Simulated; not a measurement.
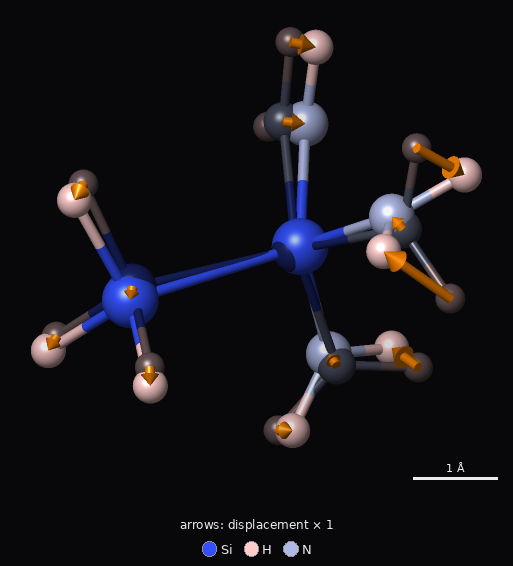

This is a relaxation of Si2N3H9. The starting structure is drawn faded, the final one solid; orange arrows show the displacements, at their true length. The two geometries are superimposed by the best rigid fit.

Style: ball-and-stick. Shown at a tilt.

The run prepares the start of a later molecular dynamics calculation, from a guessed geometry.

Level of theory: RKS PBE0-D4/6-31G.

Input file:
```yaml
crystal:
  periodic: [false, false, false]
  atoms:
    - { symbol: Si, position_ang: [0.0, 0.0, 0.0] }
    - { symbol: Si, position_ang: [0.0, 0.0, 2.22] }
    - { symbol: H, position_ang: [-1.3148, -0.4067, 2.7074] }
    - { symbol: H, position_ang: [1.0096, -0.9353, 2.7074] }
    - { symbol: H, position_ang: [0.3052, 1.342, 2.7074] }
    - { symbol: "N", position_ang: [1.7163, 0.0, -0.6061] }
    - { symbol: H, position_ang: [2.2145, -0.918, -0.7868] }
    - { symbol: H, position_ang: [2.2175, 0.918, -0.7783] }
    - { symbol: "N", position_ang: [-0.8572, 1.4851, -0.6061] }
    - { symbol: H, position_ang: [-1.8773, 1.43, -0.8888] }
    - { symbol: H, position_ang: [-0.3367, 2.4058, -0.6766] }
    - { symbol: "N", position_ang: [-0.8572, -1.4851, -0.6061] }
    - { symbol: H, position_ang: [-1.3922, -2.1014, 0.0704] }
    - { symbol: H, position_ang: [-0.8219, -1.7344, -1.6357] }
basis:
  gaussian: { orbitals: "6-31G" }
hamiltonian:
  xc: pbe0
  dispersion: d4
relax:
  f_tol: 0.02
  max_steps: 40
```

Run as
```bash
dft run input.yaml --threads 1 --pin off --max-ram 2048MiB --backend cpu --events-out ev --progress --plain --runs-dir out
```

Which element moves most?

Answer. Hydrogen: up to 1.13 Å, against 0.27 Å for nitrogen.

What happened in the run?

Answer. The largest move after the best rigid fit is that of H7, 1.13 Å. By element the largest moves are H 1.13 Å, N 0.27 Å, Si 0.16 Å. Some distances before and after: Si1–Si2 2.220 → 2.365 Å, Si1–N12 1.819 → 1.759 Å, N12–H13 1.060 → 1.007 Å, Si2–H3 1.460 → 1.507 Å. Bond angles that change, for instance: N6–Si1–N12 109.5° → 121.6°, Si2–Si1–N9 109.5° → 120.0°, N6–Si1–N9 109.5° → 103.1°. Among other motions, groups turn about Si1–N6 by about 70°, Si1–N12 by about 25°. After 11 accepted moves (12 points after the start) the energy has fallen by 21.8 kcal/mol. The largest force component goes from 2.9 to 0.0053 eV/Å. The line search rejected the trial step at point 7 of the run, counted from 0.

Limits of the set-up: the basis has no polarisation functions, which atoms past neon need.

Timing: the PBE0-D4/6-31G relaxation behind this (14 atoms in its input) took 67 s of wall time on one thread of Arm Neoverse V1, with a peak memory of 0.17 GiB. The host was shared, so the time is rough. The program was a development build.
